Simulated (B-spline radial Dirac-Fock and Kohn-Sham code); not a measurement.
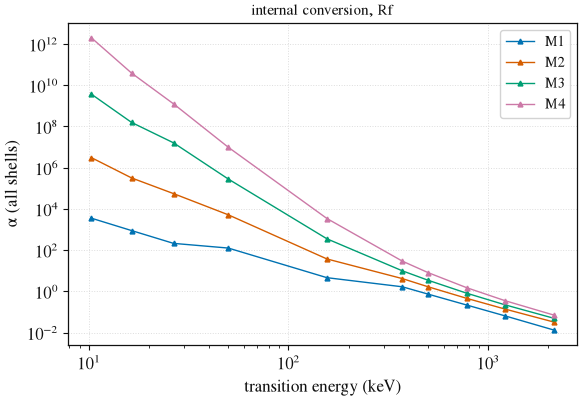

**Figure.** Total internal conversion coefficients against transition energy, at the marked points and joined by straight lines (also across edges). The total sums all shells and leaves out internal pair formation. The figure is for rutherfordium (Z = 104). The calculation used a Dirac–Hartree–Slater potential of the neutral atom, no hole, surface-current nucleus (a B-spline radial atomic code).

M1 goes from 3550 at 10.3 keV to 0.0131 at 2140 keV; M2 goes from 3.09 × 10⁶ at 10.3 keV to 0.0321 at 2140 keV; M3 goes from 3.73 × 10⁹ at 10.3 keV to 0.0488 at 2140 keV; M4 goes from 2.03 × 10¹² at 10.3 keV to 0.0697 at 2140 keV.
